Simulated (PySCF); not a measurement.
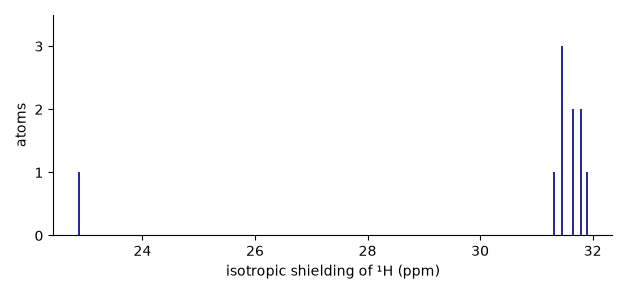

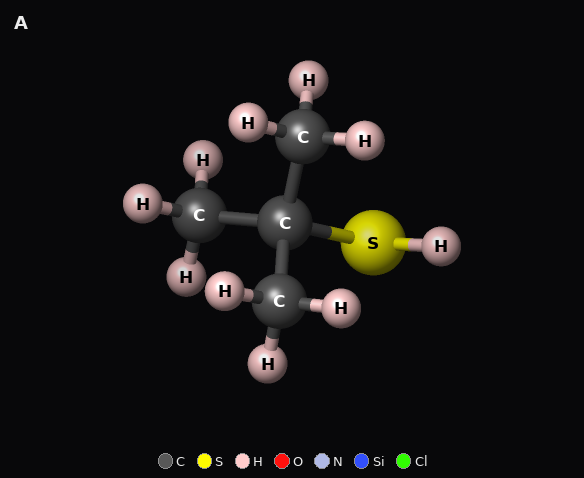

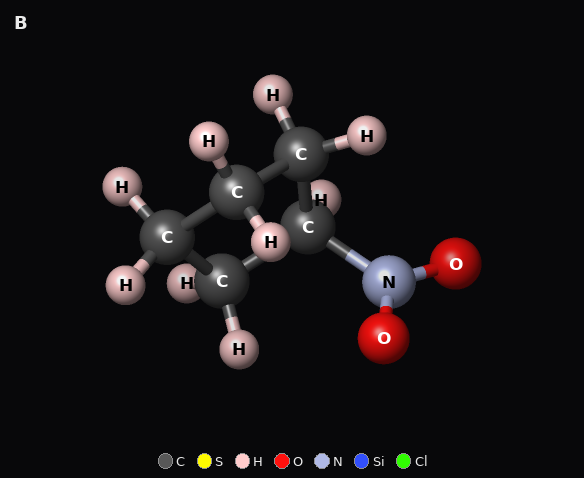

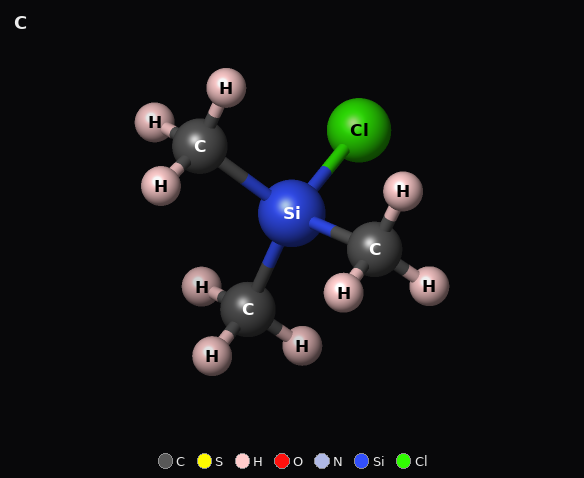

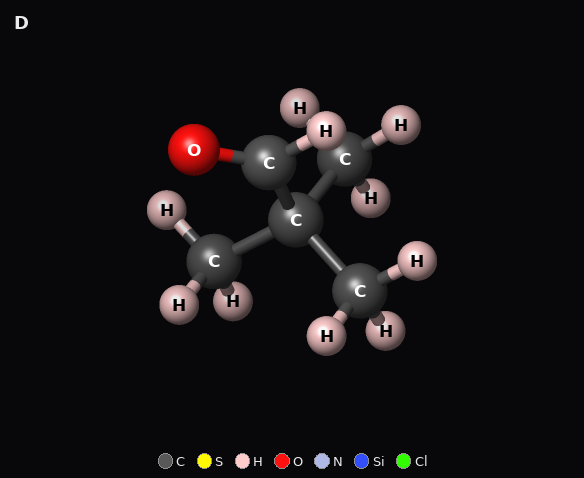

The sticks are computed shieldings of one of the molecules, for one fixed geometry (PBE0-D3(BJ)/def2-SVP) without averaging over rotations. Low shielding means a high chemical shift. Method: GIAO PBE0/pcSseg-0 NMR shielding, non-relativistic, gas phase (PySCF 2.14.0).

**Match the spectrum to a structure.**

D, `CC(C)(C)C=O`. Its 10 H atoms give lines at 22.87, 31.32, 31.45 (3 atoms), 31.65 (2 atoms), 31.79 (2 atoms), 31.90 ppm.

Timing: 4 timed runs behind this (PBE0/pcSseg-0 NMR shielding; inputs of 14 to 17 atoms) took 6.2 to 11 s of wall time each, on one thread of Intel Xeon Platinum 8488C. The hosts were shared with other jobs.
